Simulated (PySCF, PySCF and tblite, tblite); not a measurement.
**C₅H₄O₃: telling isomers apart by computed NMR**

Aim: see whether computed shieldings tell isomers of C₅H₄O₃ apart.

Programs: PySCF 2.14.0 with density-fitted response routines of our own, and tblite 0.8.0. All values are computed, except where a source is named. Atoms count from 0 throughout.

## 1. The molecule as given

12 atoms, charge 0, multiplicity 1; geometry from: MMFF94s geometry. This is the first candidate.

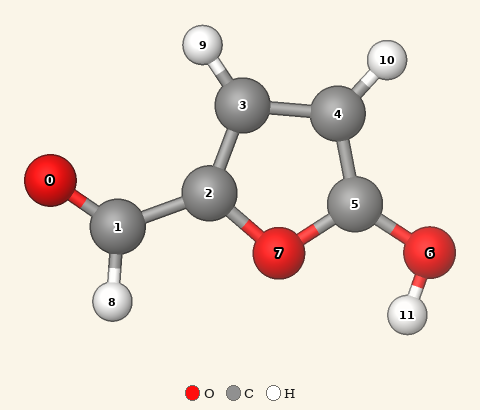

The starting geometry (oxygen red, carbon grey, hydrogen white), atoms numbered.

## 2. GFN2-xTB relaxation, isomer A, conformer 1

Job settings and geometry (Å):

```
{"job": {"xc": "GFN2-xTB", "basis": "xTB", "kind": "relax"}, "charge": 0, "multiplicity": 1}
O     -3.111300    -0.292000     0.017000
C     -2.031500    -0.844600    -0.009400
C     -0.746500    -0.181200     0.004600
C     -0.426100     1.172200     0.011800
C      0.987800     1.231800     0.017800
C      1.417400    -0.067000    -0.016500
O      2.607500    -0.637600    -0.036200
O      0.391000    -0.930700    -0.015600
H     -1.966300    -1.954100    -0.016700
H     -1.133400     1.985200     0.043500
H      1.612000     2.112300     0.018100
H      2.400500    -1.595000    -0.044500
```

The run is started by

```sh
$ OMP_NUM_THREADS=1 python ens_run.py task.json out
```

The driver reads the study from task.json and runs its stages one after another.

The program printed:

```text
step      E/eV     max force
  0    -677.92728    0.896
  1    -677.95052    0.444
  2    -677.96128    0.411
  3    -677.97124    0.359
  4    -677.97699    0.288
  5    -677.98831    0.315
  6    -677.99497    0.224
  7    -677.99865    0.156
  8    -678.00100    0.133
  9    -678.00232    0.108
 10    -678.00321    0.101
 11    -678.00395    0.072
 12    -678.00462    0.081
 13    -678.00517    0.072
 14    -678.00545    0.037
 15    -678.00545    0.037
 16    -678.00552    0.026
 17    -678.00561    0.035
 18    -678.00567    0.036
 19    -678.00579    0.052
 20    -678.00595    0.050
 21    -678.00608    0.039
 22    -678.00622    0.040
 23    -678.00633    0.031
 24    -678.00640    0.025
 25    -678.00646    0.019
 26    -678.00651    0.019
 27    -678.00654    0.018
 28    -678.00656    0.013
 29    -678.00657    0.008
 30    -678.00658    0.009
 31    -678.00658    0.008
 32    -678.00659    0.009
 33    -678.00660    0.006
 34    -678.00660    0.004
 35    -678.00660    0.003
```

Relaxing gained 0.079 eV and moved the atoms by 0.06 Å on average (rms).

GFN2-xTB relaxation, isomer A, conformer 2:

Job settings and geometry (Å):

```
{"job": {"xc": "GFN2-xTB", "basis": "xTB", "kind": "relax"}, "charge": 0, "multiplicity": 1}
O      2.397100    -1.771700     0.526600
C      2.076900    -0.582600     0.381500
C      0.767500    -0.086700     0.135400
C      0.283200     1.213000    -0.048600
C     -1.112300     1.095200    -0.260000
C     -1.395100    -0.244100    -0.221200
O     -2.482300    -0.961500    -0.355000
O     -0.271200    -0.966800     0.025300
H      2.867300     0.185800     0.468400
H      0.866000     2.112400    -0.001800
H     -1.827700     1.886800    -0.446100
H     -2.168300    -1.880400    -0.230600
```

The program printed:

```text
step      E/eV     max force
  0    -677.82101    2.366
  1    -677.86562    2.370
  2    -677.90382    0.430
  3    -677.91107    0.395
  4    -677.92035    0.334
  5    -677.92987    0.264
  6    -677.93470    0.212
  7    -677.94042    0.198
  8    -677.94341    0.197
  9    -677.94556    0.152
 10    -677.94748    0.137
 11    -677.94943    0.118
 12    -677.95106    0.117
 13    -677.95234    0.110
 14    -677.95328    0.088
 15    -677.95387    0.062
 16    -677.95424    0.061
 17    -677.95462    0.072
 18    -677.95520    0.083
 19    -677.95592    0.079
 20    -677.95655    0.066
 21    -677.95692    0.045
 22    -677.95716    0.054
 23    -677.95736    0.052
 24    -677.95751    0.038
 25    -677.95751    0.038
 26    -677.95756    0.031
 27    -677.95764    0.018
 28    -677.95766    0.017
 29    -677.95768    0.012
 30    -677.95770    0.011
 31    -677.95770    0.009
 32    -677.95771    0.006
 33    -677.95771    0.007
 34    -677.95772    0.007
 35    -677.95772    0.007
 36    -677.95772    0.007
 37    -677.95772    0.004
 38    -677.95772    0.003
```

The energy fell by 0.137 eV, and the atoms moved 0.08 Å (root mean square).

## 3. Shieldings, isomer A, conformer 1: B3LYP/pcSseg-1 in chloroform

Job settings and geometry (Å):

```
{"job": {"xc": "B3LYP", "basis": "pcSseg-1", "solvent": "chloroform", "kind": "nmr", "pop": true}, "charge": 0, "multiplicity": 1}
O     -3.138846    -0.262947     0.016783
C     -2.069874    -0.826931    -0.000158
C     -0.786891    -0.175688     0.000794
C     -0.427457     1.155046     0.020075
C      0.975241     1.207070     0.010388
C      1.388503    -0.102710    -0.014209
O      2.621841    -0.601412    -0.031621
O      0.352347    -0.944576    -0.020292
H     -1.994324    -1.931398    -0.018764
H     -1.109096     1.980343     0.038487
H      1.606144     2.069894     0.019798
H      2.583611    -1.567376    -0.047308
```

The program printed:

```text
coarse grid: 11168 points
cycle   1  E = -418.2498371610  dE =  1.776e+00  |g| = 1.067e+00  |ddm| = 3.459e+00
cycle   2  E = -417.6630628656  dE =  5.868e-01  |g| = 2.011e+00  |ddm| = 3.822e+00
cycle   3  E = -418.4428633342  dE = -7.798e-01  |g| = 2.960e-01  |ddm| = 3.182e+00
cycle   4  E = -418.4581484923  dE = -1.529e-02  |g| = 1.081e-01  |ddm| = 3.184e-01
cycle   5  E = -418.4600083782  dE = -1.860e-03  |g| = 2.581e-02  |ddm| = 9.243e-02
cycle   6  E = -418.4601422974  dE = -1.339e-04  |g| = 7.960e-03  |ddm| = 2.391e-02
cycle   7  E = -418.4601537137  dE = -1.142e-05  |g| = 3.785e-03  |ddm| = 8.321e-03
cycle   8  E = -418.4601569322  dE = -3.218e-06  |g| = 8.066e-04  |ddm| = 3.684e-03
final grid: 111152 points
cycle   9  E = -418.5516519907  dE = -3.412e-05  |g| = 6.050e-03  |ddm| = 2.789e-02
cycle  10  E = -418.5516352897  dE =  1.670e-05  |g| = 1.111e-02  |ddm| = 1.370e-02
cycle  11  E = -418.5516591523  dE = -2.386e-05  |g| = 1.412e-03  |ddm| = 1.049e-02
cycle  12  E = -418.5516595211  dE = -3.689e-07  |g| = 2.826e-04  |ddm| = 1.595e-03
cycle  13  E = -418.5516595321  dE = -1.095e-08  |g| = 1.428e-04  |ddm| = 2.492e-04
cycle  14  E = -418.5516595358  dE = -3.715e-09  |g| = 2.986e-05  |ddm| = 1.221e-04
cycle  15  E = -418.5516595360  dE = -1.597e-10  |g| = 1.148e-05  |ddm| = 2.859e-05
converged SCF energy = -418.5516595360

GIAO shielding tensors (ppm)
atom      isotropic    diamagn.    paramagn.     s11        s22        s33       span
  0 O     -217.099     399.499    -616.597   -744.765   -301.094    394.562   1139.327
  1 C        2.000     242.150    -240.150    -79.154     -5.607     90.760    169.913
  2 C       29.791     259.583    -229.792    -46.544     46.955     88.962    135.506
  3 C       50.584     251.557    -200.973    -33.499     22.862    162.390    195.888
  4 C       87.905     253.480    -165.575     35.009     71.485    157.222    122.213
  5 C        9.377     253.762    -244.385    -57.374     20.317     65.187    122.561
  6 O      210.172     387.504    -177.331    129.589    245.579    255.349    125.760
  7 O       49.762     405.477    -355.715    -71.539     26.888    193.937    265.476
  8 H       22.261      27.144      -4.883     19.350     22.665     24.768      5.418
  9 H       24.028      32.373      -8.346     22.102     24.199     25.782      3.681
 10 H       25.851      30.794      -4.943     22.703     26.880     27.972      5.269
 11 H       25.574      30.684      -5.110     18.232     23.286     35.203     16.971
```

Run time: 24 s. Hardware: 1 thread of AMD EPYC 7B13, shared host.

In short: HOMO -6.37 eV, LUMO -1.77 eV; dipole 4.94 D.

Orbitals, density, ELF and potential are computed afterwards from the orbital file.

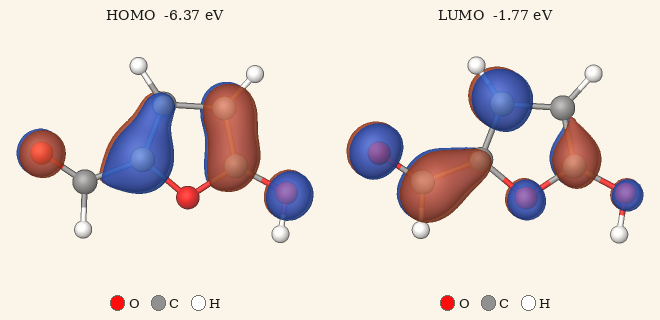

B3LYP/pcSseg-1 orbitals near the gap, drawn at the value that encloses 70 % of each; the two colours are the two signs.

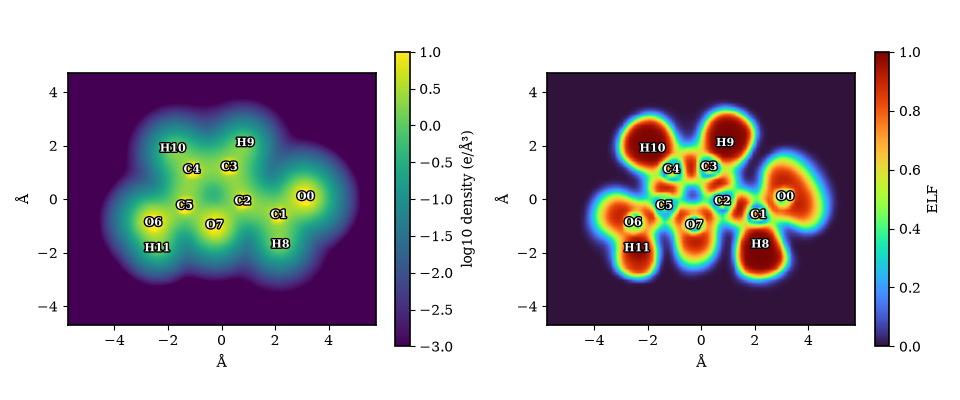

Density (left) and ELF (right) in a plane through or near 12 of the atoms.

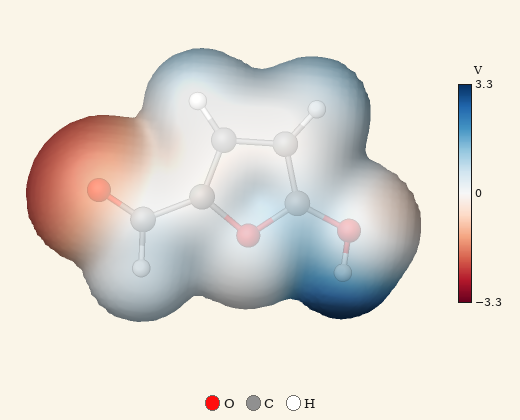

The potential that a unit positive charge feels on the 0.002 e/bohr³ surface, from -2.15 V near O0 to 3.30 V near H11.

## 4. Shieldings, isomer A, conformer 2: B3LYP/pcSseg-1 in chloroform

Job settings and geometry (Å):

```
{"job": {"xc": "B3LYP", "basis": "pcSseg-1", "solvent": "chloroform", "kind": "nmr", "pop": false}, "charge": 0, "multiplicity": 1}
O      2.464923    -1.718449     0.533433
C      2.120737    -0.569245     0.394431
C      0.782921    -0.101906     0.136733
C      0.294830     1.176638    -0.036011
C     -1.086045     1.068360    -0.260393
C     -1.356369    -0.279082    -0.210308
O     -2.513076    -0.917255    -0.359297
O     -0.256110    -0.989405     0.024922
H      2.843875     0.268083     0.456819
H      0.868670     2.080268    -0.003767
H     -1.792559     1.851128    -0.434660
H     -2.370599    -1.869820    -0.267930
```

The program printed:

```text
coarse grid: 11168 points
cycle   1  E = -418.2491811743  dE =  1.787e+00  |g| = 1.070e+00  |ddm| = 3.455e+00
cycle   2  E = -417.6681319243  dE =  5.810e-01  |g| = 2.013e+00  |ddm| = 3.482e+00
cycle   3  E = -418.4435827513  dE = -7.755e-01  |g| = 2.859e-01  |ddm| = 2.893e+00
cycle   4  E = -418.4580608892  dE = -1.448e-02  |g| = 1.091e-01  |ddm| = 2.993e-01
cycle   5  E = -418.4600735826  dE = -2.013e-03  |g| = 2.486e-02  |ddm| = 9.050e-02
cycle   6  E = -418.4602018224  dE = -1.282e-04  |g| = 6.743e-03  |ddm| = 2.271e-02
cycle   7  E = -418.4602096075  dE = -7.785e-06  |g| = 2.773e-03  |ddm| = 5.861e-03
final grid: 111152 points
cycle   8  E = -418.5520996646  dE = -2.990e-05  |g| = 7.512e-03  |ddm| = 2.695e-02
cycle   9  E = -418.5520701441  dE =  2.952e-05  |g| = 1.437e-02  |ddm| = 1.833e-02
cycle  10  E = -418.5521109235  dE = -4.078e-05  |g| = 1.473e-03  |ddm| = 1.348e-02
cycle  11  E = -418.5521113303  dE = -4.067e-07  |g| = 3.085e-04  |ddm| = 1.329e-03
cycle  12  E = -418.5521113460  dE = -1.569e-08  |g| = 1.250e-04  |ddm| = 2.616e-04
cycle  13  E = -418.5521113489  dE = -2.961e-09  |g| = 2.230e-05  |ddm| = 9.537e-05
cycle  14  E = -418.5521113490  dE = -9.254e-11  |g| = 7.815e-06  |ddm| = 2.351e-05
converged SCF energy = -418.5521113490

GIAO shielding tensors (ppm)
atom      isotropic    diamagn.    paramagn.     s11        s22        s33       span
  0 O     -219.789     398.652    -618.441   -756.114   -306.632    403.380   1159.494
  1 C        3.790     242.515    -238.725    -84.297      8.505     87.164    171.461
  2 C       31.905     256.946    -225.041    -23.237     27.635     91.318    114.555
  3 C       42.715     252.819    -210.104    -39.375     10.611    156.909    196.284
  4 C       88.793     253.415    -164.623     37.965     70.779    157.634    119.669
  5 C        9.040     253.875    -244.835    -60.179     22.710     64.588    124.767
  6 O      211.185     387.600    -176.416    136.767    245.531    251.255    114.488
  7 O       54.906     404.767    -349.861    -74.669     30.742    208.646    283.315
  8 H       22.487      27.255      -4.769     19.386     23.263     24.811      5.424
  9 H       24.404      32.103      -7.699     23.392     24.396     25.424      2.032
 10 H       25.971      30.795      -4.824     22.954     26.803     28.156      5.202
 11 H       25.567      30.673      -5.106     17.930     23.529     35.242     17.312
```

Wall time 18 s (1 thread of AMD EPYC 7B13, shared host).

In short: HOMO -6.40 eV, LUMO -1.68 eV; dipole 4.13 D.

## 5. Averages, isomer A: properties at B3LYP/pcSseg-1 in chloroform

Job settings and geometry (Å):

```
{"job": {"study": "conf", "smiles": "O=Cc1ccc(O)o1", "search": {"seed": 995, "n_embed": 90, "ff_keep": 18, "window": 2.5, "nmax": 6, "temps": [250, 298.15, 350], "t_ref": 298.15, "order": 0.001}, "level": {"nmr": {"xc": "B3LYP", "basis": "pcSseg-1", "solvent": "chloroform"}}, "kind": "conf"}, "charge": 0, "multiplicity": 1}
O      2.464923    -1.718449     0.533433
C      2.120737    -0.569245     0.394431
C      0.782921    -0.101906     0.136733
C      0.294830     1.176638    -0.036011
C     -1.086045     1.068360    -0.260393
C     -1.356369    -0.279082    -0.210308
O     -2.513076    -0.917255    -0.359297
O     -0.256110    -0.989405     0.024922
H      2.843875     0.268083     0.456819
H      0.868670     2.080268    -0.003767
H     -1.792559     1.851128    -0.434660
H     -2.370599    -1.869820    -0.267930
```

The program printed:

```text
conformer  sym    E(xTB)   E(DFT)   G(298.15 K)  weight  dipole/D
    1     Cs      0.000    0.266    0.231   0.4037    4.940
    2     Cs      1.127    0.000    0.000   0.5962    4.129

mean shielding (ppm) by class
class atoms           250 K   298.15 K      350 K
  0 O  0            -218.75   -218.703   -218.665
  1 C  1              3.099      3.067      3.042
  2 C  2             31.089     31.052     31.022
  3 C  3             45.755     45.892     46.003
  4 C  4              88.45     88.434     88.422
  5 C  5               9.17      9.176      9.181
  6 O  6            210.794    210.776    210.762
  7 O  7             52.919     52.829     52.757
  8 H  8               22.4     22.396     22.392
  9 H  9             24.258     24.252     24.247
 10 H  10            25.925     25.923     25.921
 11 H  11             25.57      25.57      25.57
```

The search (ETKDG and KDG, MMFF94s, GFN2-xTB) embedded 90 structures, kept 3 distinct ones after the force field and 3 after xTB; 2 were carried on (window 2.5 kcal/mol at the search's own energies). Energies: B3LYP/pcSseg-1 in chloroform with D3(BJ).

The conformers at 298 K:

```csv
no.,group,mirror pair,ΔE xTB,ΔE DFT,ΔG,weight (%),μ (D),O0–C1–C2–O7 (°),O7–C5–O6–H11 (°),"A, B, C (GHz)"
1,Cs,no,0.00,0.27,0.23,40.4,4.94,-180,0,"6.66, 1.33, 1.11"
2,Cs,no,1.13,0.00,0.00,59.6,4.13,0,0,"5.03, 1.51, 1.16"
```

Energies in kcal/mol. ΔG holds xTB vibrations and rotation, symmetry numbers and mirror pairs.

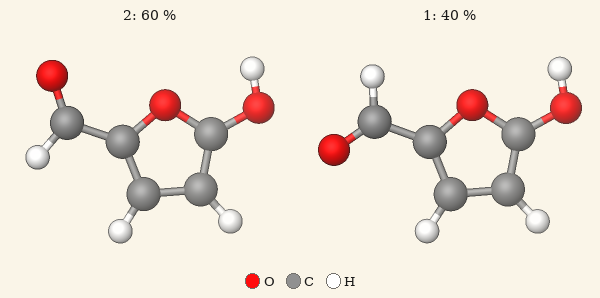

The conformers with their weights.

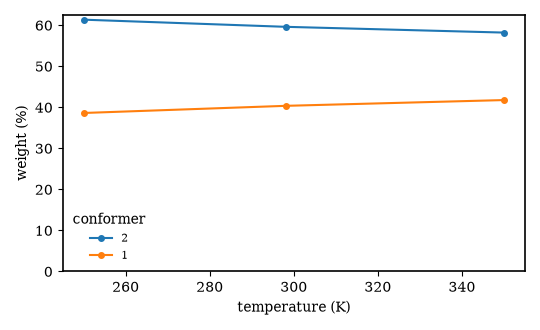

Weights against temperature.

Other ways of weighting, at the same temperature:

```csv
scheme,2,1,mean μ (D)
DFT free energy,60,40,4.46
"DFT energy, symmetry counted",61,39,4.45
DFT energy alone,61,39,4.45
"xTB energy, symmetry counted",13,87,4.83
xTB free energy,12,88,4.84
lowest conformer only,100,0,4.13
equal weights,50,50,4.53
conformers found from three starts alone,0,100,4.94
```

Shifts against references run at the same level ($^{13}$C TMS 182.6, $^{1}$H TMS 31.81 ppm of shielding), by class of atoms, at 298 K:

```csv
atoms,environment,no. 2,no. 1,average
C1,aldehyde carbonyl carbon,178.8,180.6,179.5
C5,aromatic carbon bearing oxygen,173.5,173.2,173.4
C2,substituted aromatic carbon next to the ring oxygen,150.7,152.8,151.5
C3,aromatic CH,139.8,132.0,136.7
C4,aromatic CH,93.8,94.7,94.1
H8,hydrogen on an aldehyde carbonyl carbon,9.33,9.55,9.42
H9,hydrogen on an aromatic CH,7.41,7.79,7.56
H11,hydrogen on a phenol-type oxygen,6.25,6.24,6.24
H10,hydrogen on an aromatic CH,5.84,5.96,5.89
O0,aldehyde oxygen,-219.8 (σ),-217.1 (σ),-218.7 (σ)
O7,aromatic ring oxygen,54.9 (σ),49.8 (σ),52.8 (σ)
O6,phenol-type oxygen,211.2 (σ),210.2 (σ),210.8 (σ)
```

Effective distances for nuclear Overhauser effects, ⟨r⁻⁶⟩^(−1/6) over all pairs of two classes (Å): H9···H10 2.71; H8···H9 2.93; H10···H11 3.77.

## 6. GFN2-xTB relaxation, isomer B, conformer 1

Job settings and geometry (Å):

```
{"job": {"xc": "GFN2-xTB", "basis": "xTB", "kind": "relax"}, "charge": 0, "multiplicity": 1}
O     -2.739800    -0.002900     0.013100
C     -1.821500    -0.798300    -0.005100
C     -0.426600    -0.423300     0.002000
O      0.526500    -1.383900    -0.020400
C      1.729400    -0.754700    -0.008100
C      1.553500     0.612400    -0.010200
C      0.168100     0.820600    -0.002300
O     -0.466200     2.003300     0.015400
H     -2.006200    -1.891800     0.001400
H      2.595600    -1.397600    -0.019400
H      2.334200     1.360100    -0.010000
H     -1.445800     1.855600     0.017600
```

The program printed:

```text
step      E/eV     max force
  0    -677.99786    1.185
  1    -678.03989    0.648
  2    -678.04746    0.253
  3    -678.05131    0.160
  4    -678.05488    0.165
  5    -678.05673    0.161
  6    -678.05812    0.114
  7    -678.05955    0.119
  8    -678.06162    0.124
  9    -678.06336    0.132
 10    -678.06559    0.142
 11    -678.06814    0.156
 12    -678.07109    0.165
 13    -678.07371    0.141
 14    -678.07544    0.113
 15    -678.07645    0.100
 16    -678.07734    0.094
 17    -678.07821    0.077
 18    -678.07877    0.051
 19    -678.07910    0.052
 20    -678.07936    0.061
 21    -678.07962    0.054
 22    -678.07980    0.033
 23    -678.07980    0.033
 24    -678.07986    0.024
 25    -678.07992    0.021
 26    -678.07993    0.019
 27    -678.07996    0.016
 28    -678.07997    0.011
 29    -678.07998    0.010
 30    -678.07999    0.010
 31    -678.08000    0.006
 32    -678.08000    0.005
 33    -678.08001    0.004
 34    -678.08001    0.004
 35    -678.08001    0.002
```

Relaxing gained 0.082 eV and moved the atoms by 0.08 Å on average (rms).

## 7. Shieldings, isomer B, conformer 1: B3LYP/pcSseg-1 in chloroform

Job settings and geometry (Å):

```
{"job": {"xc": "B3LYP", "basis": "pcSseg-1", "solvent": "chloroform", "kind": "nmr", "pop": false}, "charge": 0, "multiplicity": 1}
O     -2.641319     0.135250     0.012134
C     -1.809281    -0.760110     0.002900
C     -0.412743    -0.481177    -0.002393
O      0.580282    -1.415085    -0.012848
C      1.733810    -0.749375    -0.015196
C      1.553903     0.604819    -0.006589
C      0.152287     0.796398     0.001630
O     -0.520553     1.938818     0.011212
H     -2.098202    -1.822475    -0.001712
H      2.633762    -1.333872    -0.023425
H      2.306851     1.364056    -0.006231
H     -1.477598     1.722069     0.014490
```

The program printed:

```text
coarse grid: 11168 points
cycle   1  E = -418.2735735030  dE =  1.768e+00  |g| = 1.019e+00  |ddm| = 3.463e+00
cycle   2  E = -417.7146252560  dE =  5.589e-01  |g| = 1.950e+00  |ddm| = 2.929e+00
cycle   3  E = -418.4450074586  dE = -7.304e-01  |g| = 2.752e-01  |ddm| = 2.366e+00
cycle   4  E = -418.4580323798  dE = -1.302e-02  |g| = 1.126e-01  |ddm| = 2.893e-01
cycle   5  E = -418.4599732050  dE = -1.941e-03  |g| = 3.012e-02  |ddm| = 9.017e-02
cycle   6  E = -418.4601566456  dE = -1.834e-04  |g| = 8.395e-03  |ddm| = 2.830e-02
cycle   7  E = -418.4601702689  dE = -1.362e-05  |g| = 2.838e-03  |ddm| = 7.043e-03
cycle   8  E = -418.4601719750  dE = -1.706e-06  |g| = 8.042e-04  |ddm| = 2.399e-03
final grid: 111152 points
cycle   9  E = -418.5518089573  dE = -3.557e-05  |g| = 6.754e-03  |ddm| = 2.647e-02
cycle  10  E = -418.5517869386  dE =  2.202e-05  |g| = 1.269e-02  |ddm| = 1.456e-02
cycle  11  E = -418.5518178214  dE = -3.088e-05  |g| = 1.462e-03  |ddm| = 1.047e-02
cycle  12  E = -418.5518182181  dE = -3.968e-07  |g| = 3.681e-04  |ddm| = 1.413e-03
cycle  13  E = -418.5518182390  dE = -2.085e-08  |g| = 1.419e-04  |ddm| = 3.209e-04
cycle  14  E = -418.5518182427  dE = -3.672e-09  |g| = 3.115e-05  |ddm| = 1.152e-04
cycle  15  E = -418.5518182428  dE = -1.696e-10  |g| = 1.470e-05  |ddm| = 3.680e-05
converged SCF energy = -418.5518182428

GIAO shielding tensors (ppm)
atom      isotropic    diamagn.    paramagn.     s11        s22        s33       span
  0 O     -149.894     403.781    -553.675   -598.624   -253.700    402.643   1001.267
  1 C       -3.353     242.785    -246.138    -77.090    -25.006     92.038    169.127
  2 C       35.365     264.791    -229.426    -34.627     32.389    108.333    142.961
  3 O       71.729     399.732    -328.002    -77.078     26.017    266.250    343.328
  4 C       25.032     250.324    -225.293    -59.693     29.296    105.491    165.183
  5 C       70.747     254.586    -183.839     -0.918     62.830    150.327    151.245
  6 C        9.362     253.756    -244.394    -51.727    -16.200     96.014    147.741
  7 O      215.600     392.162    -176.562    132.068    208.719    306.012    173.944
  8 H       22.003      26.767      -4.764     19.208     22.688     24.114      4.906
  9 H       24.234      29.545      -5.311     21.436     25.378     25.888      4.452
 10 H       25.225      30.610      -5.385     23.283     25.741     26.651      3.368
 11 H       22.085      32.522     -10.436     10.720     21.376     34.160     23.439
```

Run time: 21 s. Hardware: 1 thread of AMD EPYC 7B13, shared host.

This run: HOMO -6.70 eV, LUMO -1.87 eV; dipole 3.82 D.

(Continued in part 2 of 4.)
